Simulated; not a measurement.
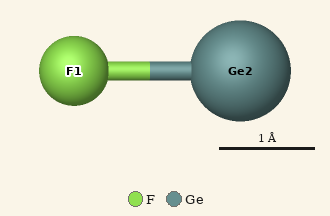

*The input geometry (ball-and-stick view, seen at a tilt; atoms are numbered from 1 in the order of the input). Sticks mark near contacts.*

**Single-point calculation of GeF**

System: GeF, multiplicity 2.
Method: MP2/def2-TZVPP, UHF.

The geometry was optimised with wB97X-V/def2-SVP.

## Input
```yaml
crystal:
  periodic: [false, false, false]
  atoms:
    - symbol: F
      position_ang: [0.112066, 1.421339, 0.207376]
    - symbol: Ge
      position_ang: [-0.764466, 0.032961, -0.411476]
basis:
  gaussian:
    orbitals: def2-TZVPP
magnetization:
  spin_polarized: true
  initial_magnetization: 1
correlation:
  method: mp2
  frozen_orbitals: {F: 1, Ge: 9}
```

Run on 1 thread of Intel Xeon (Granite Rapids), 96 GiB of memory available, shared host.

Launch command:
```bash
dft run run.yaml --threads 1 --pin off --max-ram 3480MiB --events-out events.jsonl --progress --plain --runs-dir runs
```

## Log
```
Functional definition: HF
  name "HF"
  exchange = exact_x
  correlation = 0
530 factors; integrals over basis functions are off by at most 1.2e-3 eV
mean field evaluation 1: about -59179.2155 eV, gradient 2.1e1 eV
mean field evaluation 2: about -59179.2185 eV, gradient 2.1e1 eV
mean field evaluation 4: about -59180.8514 eV, gradient 1.6e0 eV
mean field evaluation 8: about -59180.8865 eV, gradient 1.6e-1 eV
mean field evaluation 16: about -59180.8869 eV, gradient 3.1e-2 eV
mean field -59180.88686618 eV, -2174.8574780861 hartree, gradient 3.2e-6 eV, S^2 0.767398; 2 other end points of the search recorded, 0 dependent functions left out
10 core orbitals not correlated: weight in the atoms' cores, before any rotation towards them, 1.000 or more for the frozen orbitals, at most 0.000 for the correlated occupied ones
reference -59180.88686618 eV, -2174.8574780861 hartree; 11, 10 occupied and 58, 59 virtual orbitals, 530 factors
second order -12.35929304 eV of doubles, -0.00000000 eV of singles
Total energy: -59193.24615921 eV, -2175.3116737278 hartree
```

## Summary

```tsv
quantity	value
outcome	converged
total energy	−2175.311674 hartree
SCF energy	−2174.857478 hartree
MP2 energy	−2175.311674 hartree
correlation energy	−0.454196 hartree
basis functions	79
⟨S²⟩	0.767
SCF solution under orbital rotations	stable
wall time	0.99 s
peak memory	0.14 GiB
```
